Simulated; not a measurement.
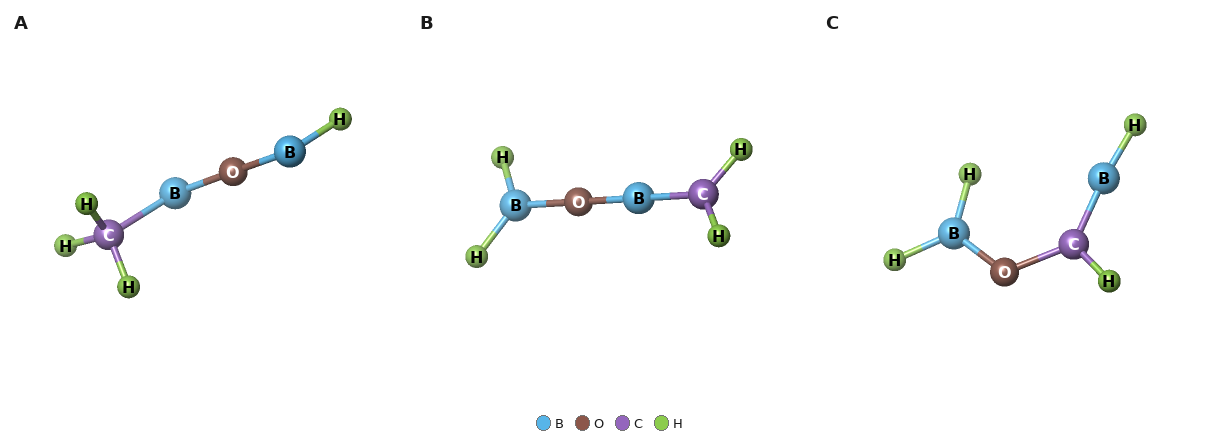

3 stationary structures of one formula. Geometries: PBE0-D4/def2-TZVP. Electronic energies: ωB97M-V/def2-TZVPP, without zero-point energy. No frequency run is at hand to confirm each as a minimum. Each is one conformer, not always the lowest.

Which structure is the most stable?

B is lowest; C lies 51.2 kcal/mol above it (Cs), A lies 64.5 kcal/mol above it.

Run times: 3 timed runs behind this (wB97M-V/def2-TZVPP) took 2.7 to 4.9 s of wall time each, on 2 threads of Intel Xeon 6975P-C or Intel Xeon Platinum 8375C. Shared hosts; development build.
